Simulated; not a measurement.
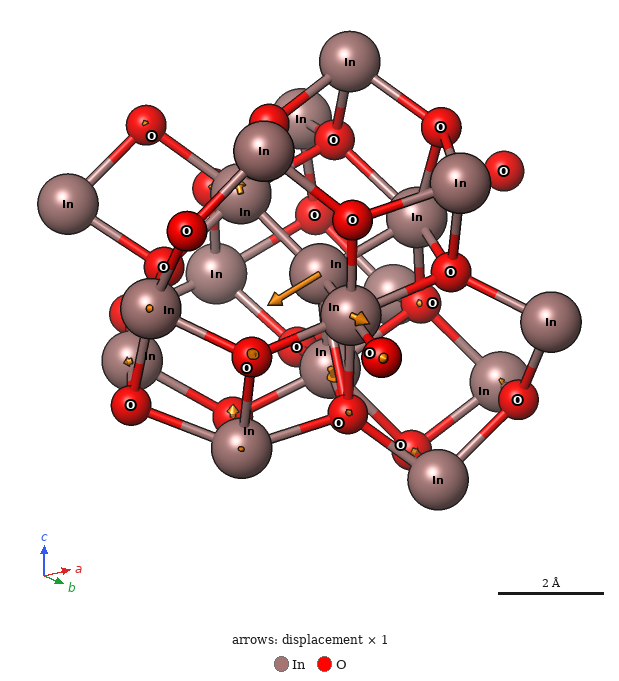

This is a relaxation of a defect cell of composition In33O47 (cell charge +2). The starting structure is drawn; orange arrows show the displacements, at their true length.

A ball-and-stick model of the atoms within 5.0 Å of the atom that moves most (axes of the cell of the calculation (origin shifted)), seen from a free direction.

Computed with an electronic-structure code, DFT, PBEsol, PAW, plane waves. Settings: plane-wave cutoff 420 eV; k-point mesh 1 × 1 × 1; mesh shifted by (0.25, 0.25, 0.25); collinear spin; atoms relaxed in a fixed cell; force threshold 0.03 eV/Å; at most 80 steps.

Question: Atoms of which element are displaced furthest, and by how much?

Answer: Indium: up to 1.23 Å, against 0.30 Å for oxygen.

Question: What did the optimiser do to the structure, and how much energy did it gain?

Answer: The largest move is that of an In atom, 1.23 Å along [−1 −1 −1]. By element the largest moves are In 1.23 Å, O 0.30 Å. The lattice vectors keep their values. Some distances before and after: In–In 2.219 → 3.509 Å, In–O 3.333 → 2.220 Å, In–O 3.322 → 2.253 Å, In–O 3.000 → 2.111 Å. Among the angles between lasting bonds that change: In–In–O 178.4° → 140.9°, In–In–O 165.8° → 129.8°, O–In–O 178.3° → 150.6°. Over 11 geometry steps the energy falls by 10.694 eV per cell of the calculation. The largest force component goes from 8.3 to 0.024 eV/Å. The program noted that the starting moments weren't kept.

Limits of the set-up: the cell is charged, on a uniform background, and energies carry no finite-size correction.

The PBEsol relaxation behind this (80 atoms in its input) took 24 s (wall time) on one NVIDIA GB300 GPU, with 8 threads of Arm Neoverse V2. Launch command: `dft run in.yaml --threads 8 --pin off --max-ram 118750MiB --runs-dir r --events-out ev --progress --plain --backend cuda --devices 0,`. The host was shared, so the time is rough. The program was a development build.
